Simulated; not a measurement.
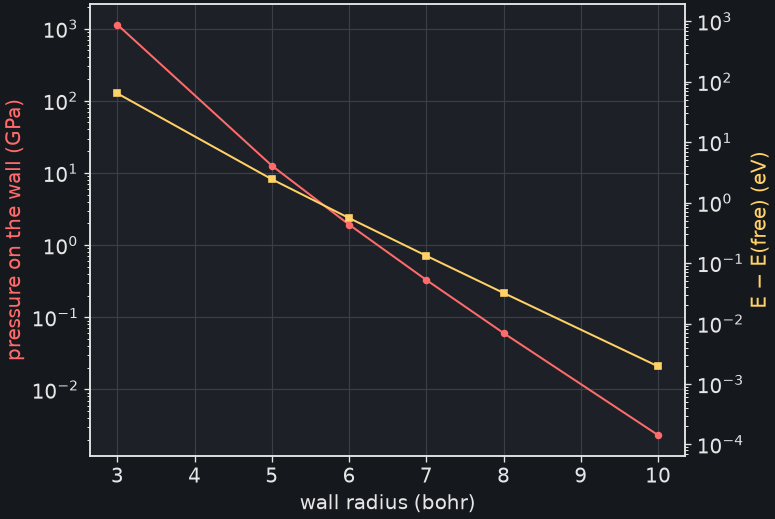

System: a free Ds atom, configuration [Rn] 5f14 6d9 7s1 (high spin). It is put inside a hard spherical wall of varying radius. Computed with the in-house radial solver: scalar-relativistic Kohn-Sham, PBEsol, spin-polarised, spherical densities, finite nucleus. The plot shows the pressure on the wall (left axis) and the energy above the free species (right axis).

Q: Read the pressure and the energy cost of confinement.

A: The pressure grows from 0.0023 GPa at 10 bohr through 0.33 GPa at 7 bohr to 1100 GPa at 3 bohr, and the energy above the free species from 0.00196 eV through 0.132 eV to 64.0 eV. The pressure is −dE/dV with V = 4πR³/3.

Time and hardware: 8 timed runs behind this took 0.5 to 0.59 s of wall time each (median 0.56 s), on one thread (processor not recorded).
